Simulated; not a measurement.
Input

```
crystal:
  periodic: [false, false, false]
  atoms:
    - {symbol: C, position_ang: [1.470068, 0.167439, -1.184976]}
    - {symbol: C, position_ang: [0.714451, -0.263378, -0.186314]}
    - {symbol: F, position_ang: [1.134780, -1.235429, 0.628151]}
    - {symbol: C, position_ang: [-0.605700, 0.239397, 0.138972]}
    - {symbol: F, position_ang: [-1.052324, 1.212678, -0.660835]}
    - {symbol: C, position_ang: [-1.409650, -0.152169, 1.127672]}
    - {symbol: F, position_ang: [-2.588081, 0.375601, 1.328401]}
    - {symbol: F, position_ang: [-1.139332, -1.082690, 1.998949]}
    - {symbol: H, position_ang: [1.113345, 0.953863, -1.832468]}
    - {symbol: H, position_ang: [2.445342, -0.266511, -1.354753]}
basis:
  gaussian: {orbitals: def2-TZVPP}
hamiltonian: {xc: pbe0, dispersion: d4}
output: {orbitals: {seedname: orbitals}}
```

Command:

```sh
dft run in.yaml --threads 4 --pin off --events-out ev --progress --plain --max-ram 11315MiB
```

Geometry: PBE0-D4/def2-TZVP.

Theory: RKS PBE0-D4/def2-TZVPP.

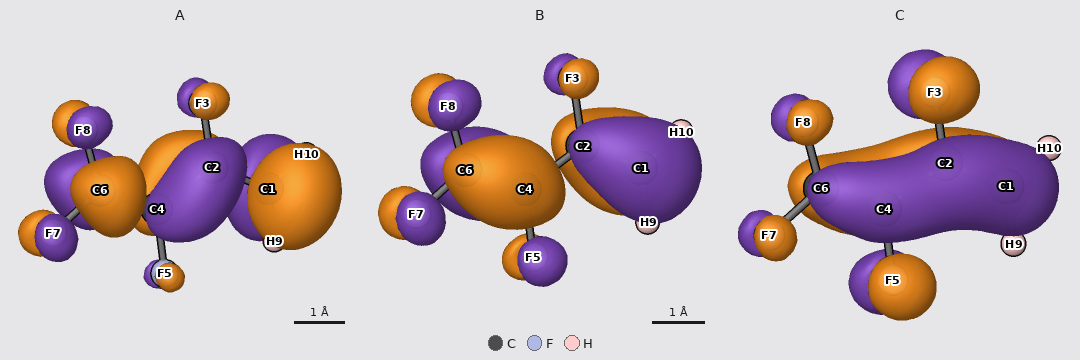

C$_{4}$H$_{2}$F$_{4}$ (SMILES C=C(F)C(F)=C(F)F). Three frontier orbitals at ±0.1 Å⁻³ᐟ² (orange and purple are the two phases), in no order.

Question: Which picture is the HOMO−1, the HOMO and the LUMO?

Answer: C is the HOMO−1 (−9.00 eV). It lies mainly on C2 (about 20 %), C4 (about 20 %), C1 (about 15 %), F3 (about 15 %), F5 (about 10 %) and C6 (about 5 %); it changes sign across the molecular plane (π type); π-bonding across C1–C2, C2–C4 and C4–C6; π-antibonding (a node) across C2–F3 and C4–F5. B is the HOMO (−7.10 eV). It lies mainly on C1 (about 25 %), C6 (about 20 %), C4 (about 20 %), C2 (about 10 %) and F8 (about 5 %); it changes sign across the molecular plane (π type); π-bonding across C1–C2 and C4–C6; π-antibonding (a node) across C2–C4. A is the LUMO (−1.12 eV). It lies mainly on C1 (about 25 %), C6 (about 20 %), C2 (about 20 %) and C4 (about 15 %); it changes sign across the molecular plane (π type); π-bonding across C2–C4; π-antibonding (a node) across C1–C2 and C4–C6.

Question: What is the HOMO–LUMO gap?

Answer: 5.98 eV between the orbital energies.
